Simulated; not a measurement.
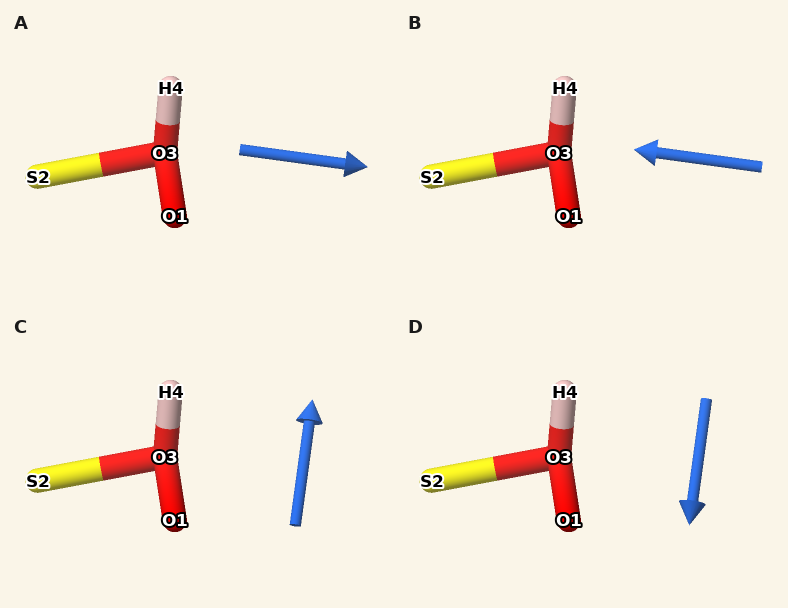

The same molecule four times, each with an arrow. State: neutral, doublet. Computed geometry: PBE-D4/def2-SVP optimisation. No frequency run is at hand to confirm it as a minimum. Method: UKS PBE-D4/def2-SVP.

Which arrow points along the dipole moment, from the negative to the positive end?

Answer. C. The dipole moment is 2.79 D; it points from the side of O1 to the side of H4 (the outermost atoms at the two ends).

Time and hardware: the run behind this (4 atoms in its input) needed 5.5 s (wall time) on 2 threads of Intel Xeon 6975P-C. The host was shared, so the time is rough. The program was a development build.
